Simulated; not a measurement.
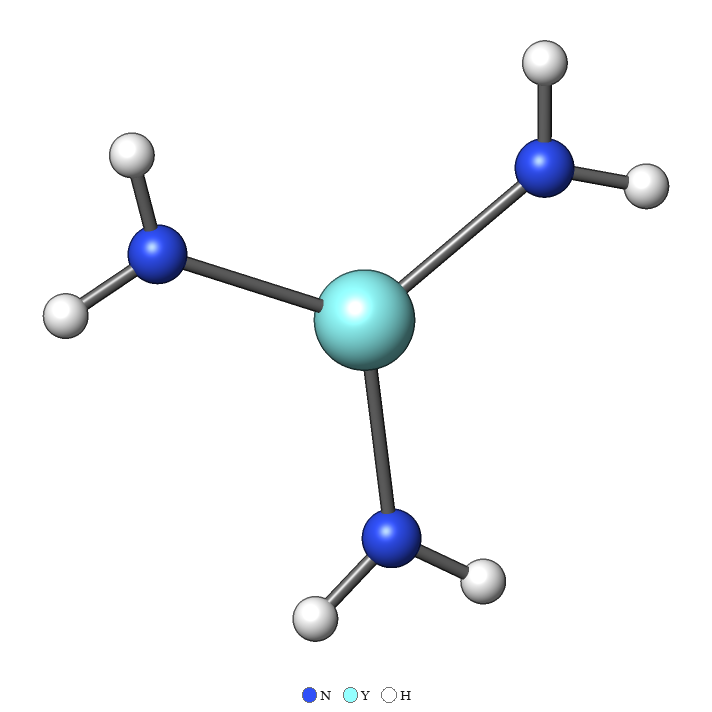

The species is neutral and a spin singlet. Harmonic vibrations computed with RKS PBE0-D4/def2-TZVP, core potentials on Y at a stationary point of the same level.

**Minimum or transition state?**

A minimum: no imaginary frequency, and the lowest mode lies at 66 cm⁻¹.

**List the wavenumbers.**

24 modes: 66, 119, 119, 265, 293, 294, 351, 432, 432, 499, 499, 512, 539, 571, 572, 1553, 1553, 1558, 3528, 3528, 3529, 3611, 3611, 3611 cm⁻¹.

Time and hardware: the PBE0-D4/def2-TZVP vibrational analysis behind this (10 atoms in its input) took 96 s of wall time on 4 threads of Arm Neoverse V1. The host was shared, and the program was a development build.
